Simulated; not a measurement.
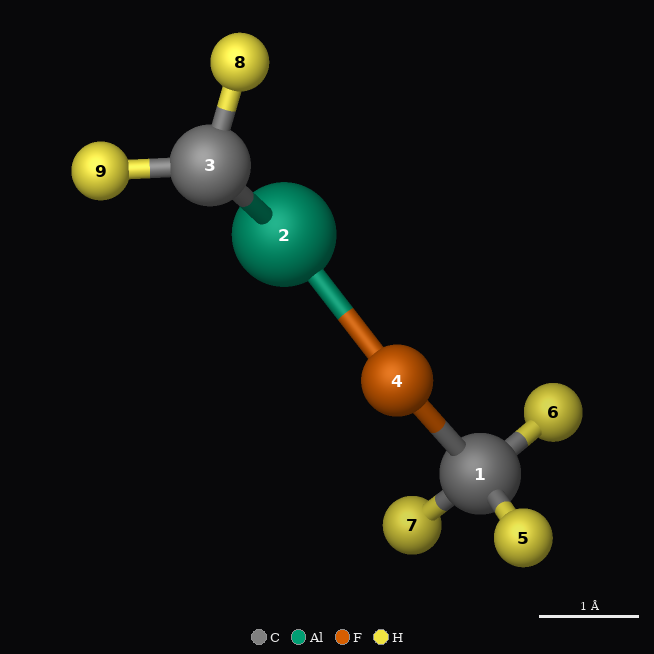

Charge +1, singlet. Computed geometry: PBE-D4/def2-SVP optimisation. No frequency run is at hand to confirm it as a minimum.

> Describe the coordination of atom 4.

F4 has 2 neighbours (C1 at 1.50, Al2 at 1.89 Å); the arrangement is bent.

> What is the geometry at C3?

C3 has 3 neighbours (Al2 at 1.89, H8 at 1.12, H9 at 1.12 Å); the arrangement is trigonal pyramidal.

> What is the geometry at Al2?

Al2 has 2 neighbours (C3 at 1.89, F4 at 1.89 Å); the arrangement is bent.

> What is the geometry at C1?

C1 has 4 neighbours (F4 at 1.50, H5 at 1.10, H6 at 1.10, H7 at 1.10 Å); the arrangement is tetrahedral.

> What is the dihedral angle C3–Al2–F4–C1?

180° in size, that is anti.

Time and hardware: the run behind this (9 atoms in its input) needed 17 s on 2 threads of Arm Neoverse V2. The host was shared, and the program was a development build.
